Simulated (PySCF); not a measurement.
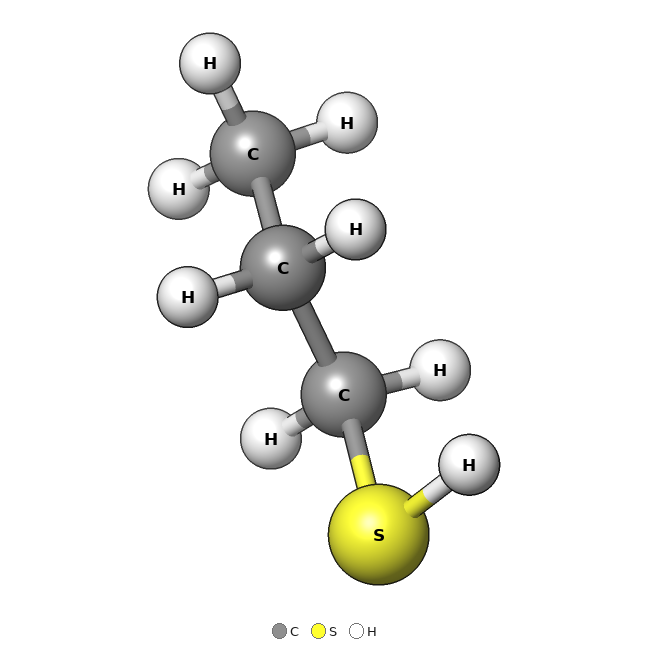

The computed structure is the end point of a GFN2-xTB optimisation. No frequency run is at hand to confirm it as a minimum. Method: CAM-B3LYP/def2-SVPD, gas phase (PySCF 2.14.0). Excitations: vertical, linear response.

What is the lowest vertical singlet excitation?

5.50 eV.

Give the mean static polarisability at this level.

60.1 bohr³.

Give the dipole moment at this level.

1.82 D.

Estimate the HOMO–LUMO gap.

9.13 eV.

The TDDFT CAM-B3LYP/def2-SVPD run behind this (12 atoms in its input) took 16 s of wall time on one thread (processor not recorded).
